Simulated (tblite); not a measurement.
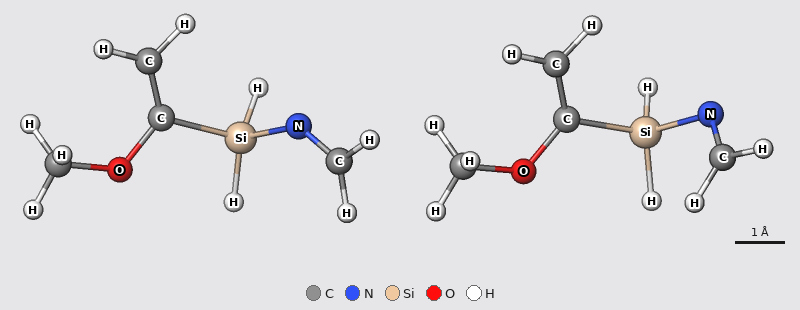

Two geometries of C₄H₉NOSi, drawn at one scale. One is the start of a relaxation, the other its converged end. The picture is a ball-and-stick view, seen face on.

Level of theory: GFN2-xTB geometry optimisation, gas phase (tblite 0.8.0). 

Which geometry has the lower energy?

Answer. The left one is the relaxed one. The largest move after the best rigid fit is that of an H atom, 1.16 Å. By element the largest moves are H 1.16 Å, N 0.47 Å, C 0.35 Å, Si 0.20 Å, O 0.10 Å. Near-neighbour distances that change, for instance: C–N 1.304 → 1.247 Å, C–C 1.353 → 1.327 Å, H–Si 1.488 → 1.463 Å, C–O 1.391 → 1.368 Å. Among the angles between lasting bonds that change: C–N–Si 115.1° → 135.8°, N–Si–H 108.5° → 119.4°, N–Si–H 108.2° → 101.7°. Groups turn about N–Si by about 45°. After 85 geometry steps the energy has fallen by 0.397 eV.

The GFN2-xTB geometry optimisation behind this (16 atoms in its input) took 0.43 s of wall time on one thread of Arm Neoverse V2, with a peak memory of 0.18 GiB. The host was shared with other jobs.
